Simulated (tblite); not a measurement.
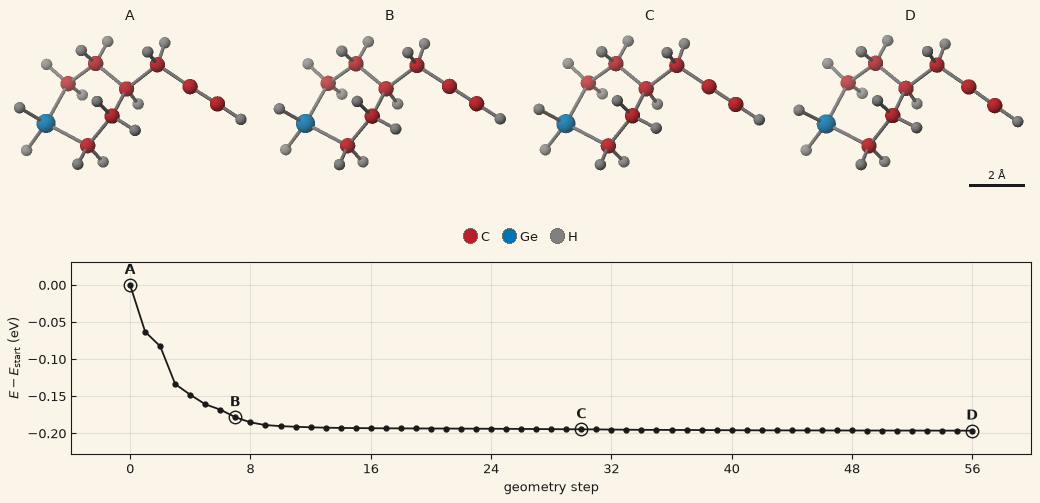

Frames of a relaxation of C$_{8}$H$_{14}$Ge, marked on the history of the run. A ball-and-stick model, seen at a tilt.

Level of theory: tblite, GFN2-xTB geometry optimisation, gas phase. 

Question: What happens along the run?

Answer: The largest move after the best rigid fit is that of an H atom, 0.15 Å. Largest moves by element: H 0.15 Å, C 0.12 Å, Ge 0.02 Å. Some distances before and after: Ge–H 1.546 → 1.507 Å, C–Ge 1.939 → 1.974 Å, C–C 1.566 → 1.532 Å, C–H 1.119 → 1.092 Å. Bond angles that change, for instance: H–Ge–H 111.6° → 106.6°, Ge–C–H 108.7° → 112.3°, C–C–H 106.4° → 109.1°. Over 56 geometry steps the energy falls by 0.196 eV. Cost: 0.43 s on 1 thread of Arm Neoverse V2 (shared host). From step 0 to 7: H atoms move most (0.06 Å), energy −0.178 eV. From step 7 to 30: an H atom moves most (0.05 Å), energy −0.016 eV. From step 30 to 56: an H atom moves most (0.09 Å), energy −0.002 eV.
